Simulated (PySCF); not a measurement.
**Two runs on C3H5B**

System: C3H5B.
Method of the first run: GIAO PBE0/6-31G* NMR shielding, non-relativistic, gas phase (PySCF 2.14.0).

The geometry comes from this level: PBE0-D3(BJ)/def2-SVP. Text and figures count atoms from 1; the logs count them from 0 in places.

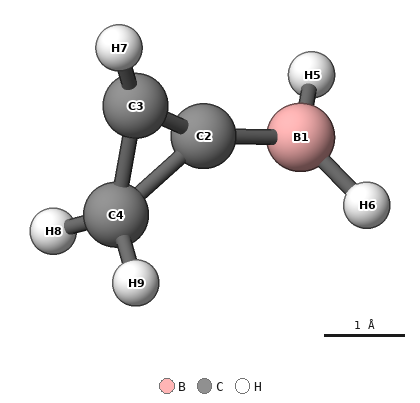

The input geometry (ball-and-stick view, seen at a tilt; atoms are numbered from 1 in the order of the input).

Input, the first run:
```
{"job": {"kind": "nmr", "xc": "PBE0", "basis": "6-31G*", "pop": true}, "charge": 0, "multiplicity": 1}
B      1.620299     0.334862    -0.250784
C      0.125452     0.297196    -0.054084
C     -1.086421     0.676856     0.263239
C     -0.997180    -0.769353     0.034175
H      2.126931     0.992867    -1.129078
H      2.317120    -0.348581     0.463023
H     -1.687931     1.475314     0.693519
H     -1.325096    -1.201649    -0.921886
H     -1.034874    -1.477123     0.878346
```

The first line tells a small driver script what to run in PySCF; the rest is the geometry in Å.

Command:
```bash
OMP_NUM_THREADS=1 python <driver script> task.json out
```

Hardware: 1 CPU thread, shared host.

Output (the first run):
```
coarse grid: 7448 points
cycle   1  E = -141.8876429499  dE =  4.161e-01  |g| = 2.536e-01  |ddm| = 2.732e+00
cycle   2  E = -141.8862457589  dE =  1.397e-03  |g| = 2.763e-01  |ddm| = 5.933e-01
cycle   3  E = -141.9066498958  dE = -2.040e-02  |g| = 5.843e-02  |ddm| = 3.541e-01
cycle   4  E = -141.9072777646  dE = -6.279e-04  |g| = 2.859e-02  |ddm| = 6.356e-02
cycle   5  E = -141.9074830567  dE = -2.053e-04  |g| = 6.648e-03  |ddm| = 3.198e-02
cycle   6  E = -141.9074974924  dE = -1.444e-05  |g| = 1.462e-03  |ddm| = 8.316e-03
cycle   7  E = -141.9074980567  dE = -5.643e-07  |g| = 4.554e-04  |ddm| = 1.866e-03
final grid: 71696 points
cycle   8  E = -141.8763847048  dE = -1.313e-05  |g| = 5.215e-03  |ddm| = 1.385e-02
cycle   9  E = -141.8763832943  dE =  1.410e-06  |g| = 5.827e-03  |ddm| = 1.301e-02
cycle  10  E = -141.8763928347  dE = -9.540e-06  |g| = 5.060e-04  |ddm| = 6.707e-03
cycle  11  E = -141.8763929091  dE = -7.445e-08  |g| = 1.996e-04  |ddm| = 7.217e-04
cycle  12  E = -141.8763929192  dE = -1.006e-08  |g| = 6.068e-05  |ddm| = 2.162e-04
cycle  13  E = -141.8763929200  dE = -8.485e-10  |g| = 1.690e-05  |ddm| = 5.702e-05
converged SCF energy = -141.8763929200

GIAO shielding tensors (ppm)
atom      isotropic    diamagn.    paramagn.     s11        s22        s33       span
  0 B       43.263     201.235    -157.973    -15.967      7.014    138.741    154.708
  1 C       71.732     245.612    -173.880    -50.713     87.632    178.276    228.989
  2 C       73.070     264.275    -191.204    -62.721    102.733    179.198    241.919
  3 C      172.386     253.362     -80.976    127.636    158.591    230.931    103.295
  4 H       24.070      29.588      -5.518     18.634     25.862     27.714      9.080
  5 H       24.429      30.077      -5.648     19.342     25.749     28.195      8.853
  6 H       24.167      29.662      -5.496     20.613     25.589     26.298      5.684
  7 H       29.864      29.771       0.093     25.221     27.252     37.118     11.897
  8 H       30.450      29.750       0.700     25.825     27.279     38.247     12.422
```

For the second run the input was changed thus:
```diff
-"basis": "6-31G*"
+"basis": "aug-cc-pVDZ"
```

What does this change do to the results?

The total energy of the second run is 9.4 kcal/mol lower, which measures the change of settings and not a stability. The HOMO goes from −7.09 to −7.25 eV. The LUMO goes from −1.56 to −1.92 eV. The dipole moment goes from 0.87 to 0.83 D. Of all shieldings, the largest change is that of C2, by −4.8 ppm. Diffuse functions give room to the loosely bound empty orbitals, which lowers the LUMO. The SCF takes 14 iterations against 13. The basis functions go from 66 to 137.

Output (the second run):
```
coarse grid: 7448 points
cycle   1  E = -141.8650262818  dE =  4.365e-01  |g| = 2.378e-01  |ddm| = 8.287e+00
cycle   2  E = -141.8620671032  dE =  2.959e-03  |g| = 2.731e-01  |ddm| = 1.870e+00
cycle   3  E = -141.8823326933  dE = -2.027e-02  |g| = 5.529e-02  |ddm| = 6.555e-01
cycle   4  E = -141.8828661068  dE = -5.334e-04  |g| = 2.938e-02  |ddm| = 1.434e-01
cycle   5  E = -141.8830822930  dE = -2.162e-04  |g| = 6.699e-03  |ddm| = 6.810e-02
cycle   6  E = -141.8830972633  dE = -1.497e-05  |g| = 1.439e-03  |ddm| = 1.952e-02
cycle   7  E = -141.8830978314  dE = -5.681e-07  |g| = 4.709e-04  |ddm| = 3.789e-03
final grid: 71696 points
cycle   8  E = -141.8913471115  dE = -1.519e-05  |g| = 5.473e-03  |ddm| = 1.313e-01
cycle   9  E = -141.8913442598  dE =  2.852e-06  |g| = 6.444e-03  |ddm| = 3.603e-02
cycle  10  E = -141.8913561271  dE = -1.187e-05  |g| = 5.008e-04  |ddm| = 1.703e-02
cycle  11  E = -141.8913562033  dE = -7.614e-08  |g| = 1.886e-04  |ddm| = 1.916e-03
cycle  12  E = -141.8913562121  dE = -8.869e-09  |g| = 7.439e-05  |ddm| = 4.098e-04
cycle  13  E = -141.8913562134  dE = -1.294e-09  |g| = 1.809e-05  |ddm| = 1.649e-04
cycle  14  E = -141.8913562135  dE = -8.077e-11  |g| = 5.256e-06  |ddm| = 4.203e-05
converged SCF energy = -141.8913562135

GIAO shielding tensors (ppm)
atom      isotropic    diamagn.    paramagn.     s11        s22        s33       span
  0 B       40.665     232.429    -191.764    -19.924      2.580    139.340    159.263
  1 C       66.942     228.096    -161.154    -59.003     80.248    179.582    238.585
  2 C       71.652     247.461    -175.809    -68.031    100.622    182.365    250.396
  3 C      173.517     212.544     -39.026    127.389    160.444    232.720    105.332
  4 H       23.379      28.824      -5.446     17.640     25.511     26.985      9.345
  5 H       23.775      29.658      -5.883     18.488     25.303     27.535      9.046
  6 H       23.217      32.560      -9.342     19.157     24.847     25.648      6.492
  7 H       29.235      31.060      -1.825     24.287     26.749     36.669     12.382
  8 H       29.777      31.507      -1.730     24.728     26.796     37.808     13.079
```

The two runs side by side:

```csv
quantity,the first run,the second run
outcome,converged,converged
total energy (hartree),−141.876393,−141.891356
HOMO (eV),−7.09,−7.25
LUMO (eV),−1.56,−1.92
dipole moment (D),0.87,0.83
shielding of B1 (ppm),43.3,40.7
shielding of C2 (ppm),71.7,66.9
shielding of C3 (ppm),73.1,71.7
shielding of C4 (ppm),172.4,173.5
shielding of H5 (ppm),24.1,23.4
shielding of H7 (ppm),24.2,23.2
shielding of H9 (ppm),30.5,29.8
SCF iterations,13,14
basis functions,66,137
wall time (shared host),3 s,7.2 s
```

Hardware for the timed runs behind this: one thread of Arm Neoverse V2. The machines were shared with other jobs.
